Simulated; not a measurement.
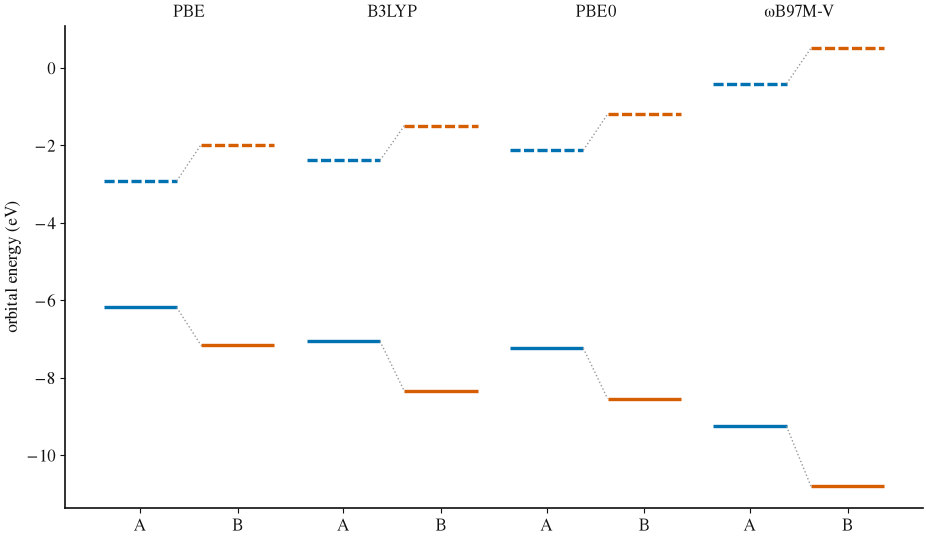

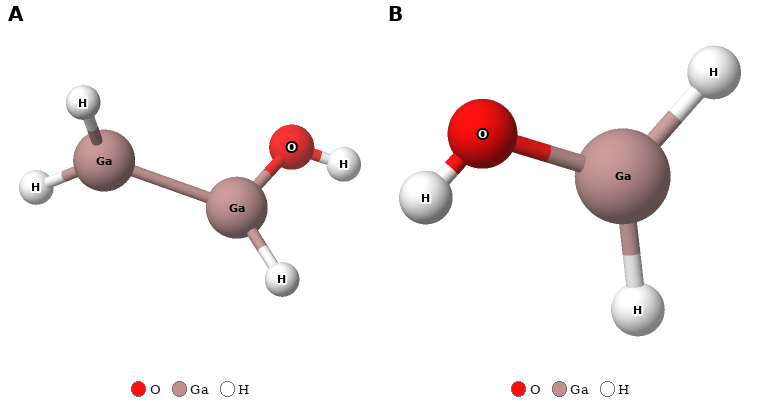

One change: A, Ga₂H₄O (SMILES [OH][GaH][GaH2]), becomes B, GaH₃O (SMILES [OH][GaH2]). GaH₂ on Ga is replaced by H. HOMO (solid) and LUMO (dashed) computed in def2-TZVPP at PBE0-D4/def2-TZVP geometries, both minima by their frequencies, gas phase. Empty levels above zero depend strongly on the basis.

**What does the change do to HOMO and LUMO?**

PBE: the HOMO falls by 0.98 eV, the LUMO rises by 0.94 eV, and the separation goes from 3.27 to 5.19 eV. B3LYP: the HOMO falls by 1.29 eV, the LUMO rises by 0.90 eV, and the separation goes from 4.67 to 6.86 eV. PBE0: the HOMO falls by 1.31 eV, the LUMO rises by 0.94 eV, and the separation goes from 5.11 to 7.35 eV. ωB97M-V: the HOMO falls by 1.55 eV, the LUMO rises by 0.91 eV, and the separation goes from 8.85 to 11.31 eV.

**Do the functionals agree on the effect?**

They agree on the direction for both levels; the HOMO shift lies between −1.55 and −0.98 eV and the LUMO shift between 0.90 and 0.94 eV, while the separations themselves differ by up to 6.1 eV between functionals.
